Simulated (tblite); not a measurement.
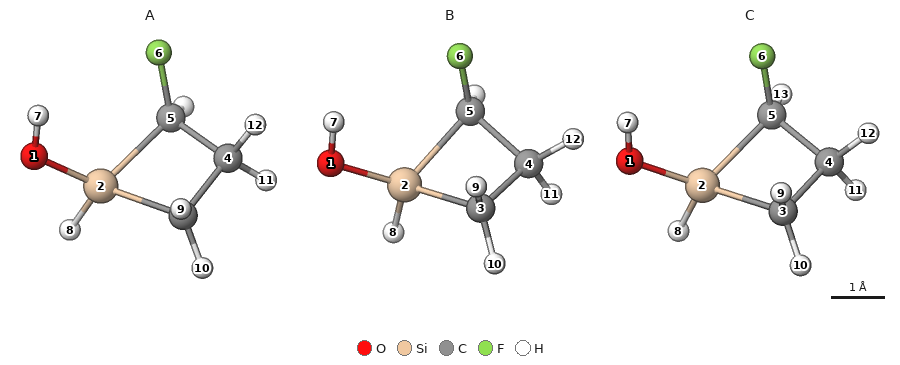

3 geometries from one relaxation of C3H7FOSi, in shuffled order. Style: ball-and-stick. Shown at a tilt.

All numbers below come from GFN2-xTB geometry optimisation, gas phase (tblite 0.8.0). 

Q: Order the frames from highest to lowest energy.

A: B, C, A. They are steps 0, 25, 67, at +0.376 eV, +0.024 eV relative to the last. Over 67 geometry steps the energy falls by 0.376 eV. H12 moves most after the best rigid fit: 0.56 Å. By element the largest moves are H 0.56 Å, F 0.40 Å, C 0.19 Å, O 0.18 Å, Si 0.09 Å. Some distances before and after: Si2–C3 1.868 → 1.915 Å, Si2–H8 1.493 → 1.450 Å, O1–Si2 1.657 → 1.619 Å, C5–F6 1.359 → 1.395 Å. Bond angles that change, for instance: O1–Si2–H8 113.0° → 104.1°, Si2–C5–H13 114.2° → 122.1°, F6–C5–H13 112.3° → 105.1°. Groups turn about C3–C4 by about 25°, Si2–C3 by about 20°.

The GFN2-xTB geometry optimisation behind this (13 atoms in its input) needed 0.33 s of wall time on one thread of Arm Neoverse V1, with a peak memory of 0.18 GiB. The host was shared, so the time is rough.
